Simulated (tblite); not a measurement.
Frequency calculation of C6H12N (charge +1)

The run: frequency calculation of C6H12N, charge +1, SMILES CCC#CC[NH2+]C. Method and program: GFN2-xTB harmonic vibrations, gas phase (tblite 0.8.0).

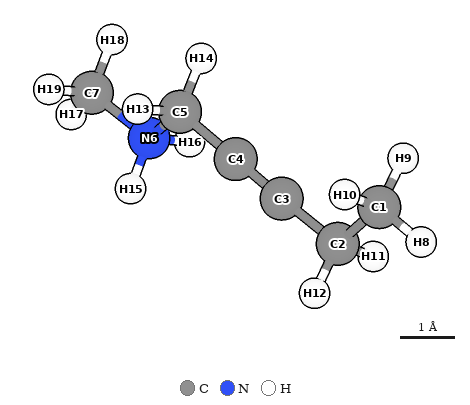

The structure (ball-and-stick view, seen at a tilt; atoms are numbered from 1 in the order of the input). Bond lengths as drawn: C–C 1.20 to 1.53 Å, C–H 1.09 Å, C–N 1.47 to 1.50 Å and H–N 1.03 Å.

### Key numbers

| quantity | value |
| --- | --- |
| outcome | converged |
| total energy | −582.2861 eV |
| zero-point energy | 105.6660 kcal/mol |
| hardware | 1 CPU thread, shared host |
| wall time | 0.74 s |
| peak memory | 0.18 GiB |

### Input
```
{"job": {"kind": "ir", "xc": "GFN2-xTB", "basis": "xTB"}, "charge": 1, "multiplicity": 1}
C     -3.636147     0.492127    -0.313489
C     -2.687014    -0.707533    -0.260857
C     -1.314091    -0.271033    -0.298852
C     -0.186484     0.141055    -0.332912
C      1.175838     0.629985    -0.377993
N      2.130867    -0.468309    -0.011914
C      3.546108    -0.054517    -0.030068
H     -4.664384     0.143712    -0.286370
H     -3.469363     1.149761     0.535748
H     -3.484891     1.060830    -1.227430
H     -2.853070    -1.274231     0.659061
H     -2.871121    -1.368842    -1.111222
H      1.422236     0.981403    -1.383839
H      1.308090     1.454587     0.328083
H      1.982936    -1.247354    -0.666608
H      1.876665    -0.810838     0.923554
H      4.190697    -0.890126     0.234366
H      3.706697     0.752187     0.683122
H      3.816628     0.296387    -1.024349
```

The first line tells a small driver script what to run in tblite; the rest is the geometry in Å.

Launch command:
```bash
OMP_NUM_THREADS=1 python <driver script> task.json out
```

### The program's output
```
mode    cm-1     km/mol
  1     -17.5      3.21
  2      68.9      2.89
  3      83.4      2.11
  4     156.2      4.29
  5     177.6      2.75
  6     225.3      0.80
  7     251.7      7.37
  8     308.7      4.03
  9     319.7      0.49
 10     431.6      9.47
 11     480.3      2.66
 12     777.3      3.58
 13     792.1     34.63
 14     808.3     24.30
 15     897.6     58.37
 16     919.4      1.13
 17    1010.1      4.90
 18    1051.4      0.71
 19    1055.0      9.19
 20    1072.5      4.38
 21    1079.5      1.51
 22    1102.1     14.67
 23    1200.1     10.39
 24    1208.9      7.06
 25    1215.0      0.23
 26    1229.8      4.11
 27    1263.5     29.43
 28    1301.4     59.15
 29    1326.3     43.66
 30    1410.6      3.35
 31    1413.6     21.43
 32    1428.7     16.02
 33    1433.8      6.06
 34    1450.3     26.97
 35    1453.6     43.02
 36    1468.3     47.94
 37    1486.8      8.13
 38    1492.7      6.62
 39    2390.0    104.73
 40    2960.7      9.77
 41    2972.3     10.84
 42    2976.3      0.85
 43    2986.1      3.83
 44    3051.5     25.63
 45    3053.9     16.35
 46    3058.7      0.11
 47    3060.1      0.08
 48    3062.2     14.85
 49    3063.2      0.57
 50    3212.0     43.86
 51    3215.3     24.00
```

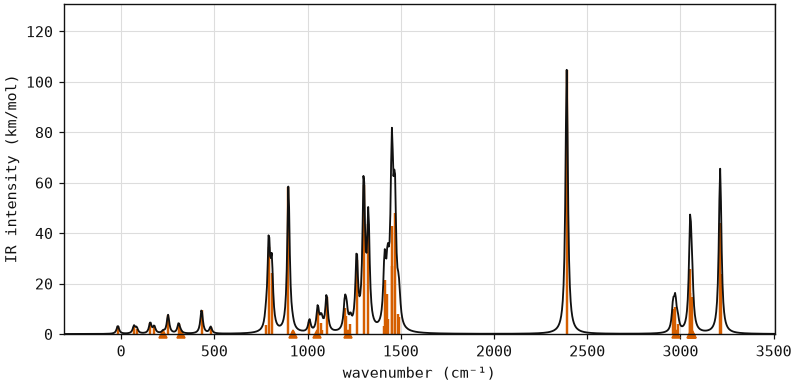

Harmonic infrared spectrum, unscaled: sticks (degenerate modes added up, dark ones marked on the axis) with a Lorentzian envelope of 16 cm⁻¹ full width, scaled to the tallest stick; imaginary modes are drawn at negative wavenumbers. 51 modes from 18i to 3215 cm⁻¹, 1 imaginary beyond 8i (18i cm⁻¹): not a clean minimum; so soft a mode can be a shallow saddle, an incomplete relaxation or noise of the force constants. The strongest line is at 2390 cm⁻¹ (105 km/mol).

Hardware: one thread of AMD EPYC 7R43. The machine was shared with other jobs.
